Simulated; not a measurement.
## GeCl2 (model cell, started as fluorite), mode at q = (0, -0.5, -0.5) of 78.3i cm⁻¹, pattern of space group no. 11: energy from the parent against largest atomic shift, fitted and tested on a withheld row

System: GeCl2 (model cell, started as fluorite), mode at q = (0, -0.5, -0.5) of 78.3i cm⁻¹, pattern of space group no. 11, 2 Ge and 4 Cl in the cell. Cell as run: a = 4.589, b = 4.589, c = 6.490 Å, angles 90.0, 90.0, 90.0°, 6 atoms. From the study “GeCl2 (model cell, started as fluorite): a soft mode frozen in”.

Method: DFT PBEsol, scalar-relativistic, plane waves, PAW. Settings shared by all rows: cutoff 420 eV. Each path keeps the symmetry of its pattern, so a lower phase may lie along a pattern not tried. An optical mode within 15 cm⁻¹ of zero is at the mercy of small errors in the force constants, and even its sign is uncertain. The starting cell was built on a prototype and not taken from a measurement, so the phase need not exist.

Results; the value marked ? is withheld:

| largest atomic shift (Å) | energy from the parent (meV/atom) |
| --- | --- |
| 0 | 0.00 |
| 0.04 | -0.45 |
| 0.08 | -1.76 |
| 0.14 | -5.04 |
| 0.22 | ? |
| 0.32 | -15.50 |
| 0.45 | -6.56 |
| 0.6 | 50.40 |

What energy from the parent should the row at largest atomic shift = 0.22 Å hold? Fit a suitable law to the other rows.

**Law.** Measured from the parent, where it is zero, the energy is expanded in even powers of the amplitude, as for a mode whose two signs are alike. In symbols, E = c2 u² + c4 u⁴ + c6 u⁶, with energy from the parent in meV/atom.

**Fit.** Least squares on 6 rows gives c2 = -281.131, c4 = 1303.9 and c6 = -372.479.

| largest atomic shift (Å) | computed | fit | computed − fit |
| --- | --- | --- | --- |
| 0.04 | -0.45 | -0.446 | -0.004 |
| 0.08 | -1.76 | -1.746 | -0.014 |
| 0.14 | -5.04 | -5.012 | -0.028 |
| 0.32 | -15.50 | -15.515 | 0.015 |
| 0.45 | -6.56 | -6.554 | -0.006 |
| 0.6 | 50.40 | 50.400 | 0.000 |

The quadratic term is negative, so the parent is unstable along this mode; the fit's minimum lies at u = 0.337 Å, 15.7 meV/atom down.

**Prediction.** At largest atomic shift = 0.22 Å the law predicts -10.595 meV/atom. The computed value is -10.63 meV/atom, 0.035 below the prediction (0.3 % of it). The row lies between fitted rows, so this is an interpolation. The miss is 2.4 times the rms residual of the fit, 0.015.

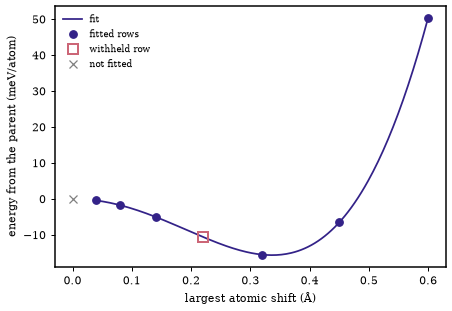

The rows, the fitted law and the withheld row.

Wall times in the study that this comes from, which may hold more runs than are used here (GeCl2, cutoff 420 eV), all on 4 threads of Arm Neoverse V2, shared host:

| run | level | atoms | k-mesh | q-mesh | runs | wall time |
| --- | --- | --- | --- | --- | --- | --- |
| SCF | PBEsol | 3 | 6×6×6 to 8×8×8 | – | 2 | 0.42 to 0.59 s each |
| cell relaxation | PBEsol | 3 | 6×6×6 to 8×8×8 | – | 2 | 1.3 to 1.5 s each |
| DFPT phonons and Raman tensors | PBEsol | 3 | 8×8×8 | – | 1 | 85 s |
| DFPT phonons | PBEsol | 3 | 8×8×8 | 4×4×4 | 1 | 2.1 min |
| SCF | PBEsol | 12 | 6×6×2 | – | 22 | 3.4 to 8.7 s each |
| cell relaxation | PBEsol | 12 | 6×6×2 | – | 3 | 55 s to 3.8 min each |
| SCF | PBEsol | 6 | 6×6×4 | – | 26 | 1.4 to 5.2 s each |
| cell relaxation | PBEsol | 6 | 4×4×4 to 6×6×4 | – | 4 | 6.4 to 49 s each |
| DFPT phonons and Raman tensors | PBEsol | 6 | 4×4×4 to 6×4×4 | – | 2 | 5.1 to 7.3 min each |
| SCF | PBEsol, spin-orbit | 6 | 6×6×4 | – | 1 | 22 s |

[Hosts, paths, dates, database ids (printed as entryN), source tags and the programs' standing remarks are cut or masked in the printed files.]
